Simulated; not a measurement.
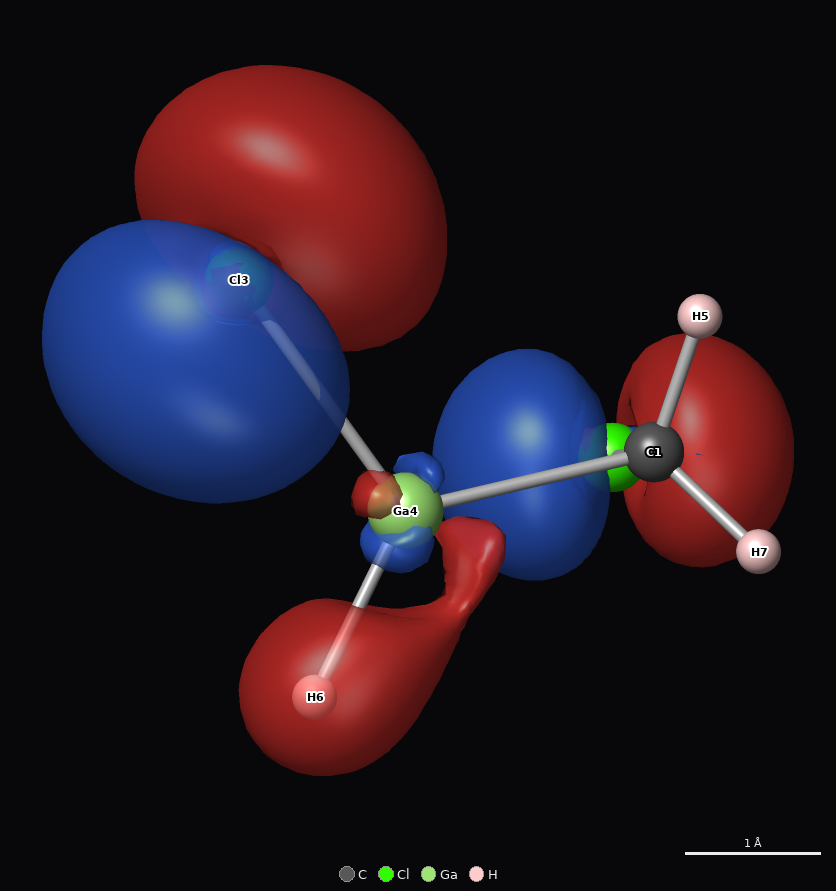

Figure. CH3Cl2Ga (SMILES Cl[CH2][GaH][Cl]). The HOMO−1 at ±0.1 Å⁻³ᐟ² (red and blue are the two phases), seen at a tilt.

Geometry: r2SCAN-D4/def2-SVP.

Computed with an electronic-structure code, isolated molecule in a Gaussian basis; Kohn-Sham density functional theory, functional PBE0.

```yaml
atoms:
  - { symbol: C, position_ang: [-0.2902, 1.1828, 1.0226] }
  - { symbol: Cl, position_ang: [-1.5021, 1.1180, -0.3544] }
  - { symbol: Cl, position_ang: [-0.4709, -2.1754, 1.8533] }
  - { symbol: Ga, position_ang: [0.4277, -0.6103, 0.6724] }
  - { symbol: H, position_ang: [-0.8581, 1.3067, 1.9534] }
  - { symbol: H, position_ang: [1.4405, -1.0224, -0.4232] }
  - { symbol: H, position_ang: [0.3616, 2.0476, 0.8431] }
```

### What is the character of this orbital?

By Hirshfeld shares it lies mainly on Cl3 (about 70 %), Cl2 (about 15 %) and Ga4 (about 10 %); largely a lone pair of Cl3. Its energy is −8.93 eV.

The run behind this (7 atoms in its input) took 14 s of wall time on one thread of Intel Xeon at 2.7 GHz. The command was `dft run input.yaml --threads 1 --pin off --max-ram 2610MiB --events-out events.jsonl --progress --plain --runs-dir runs`. The host was shared with other jobs. The program was a development build.
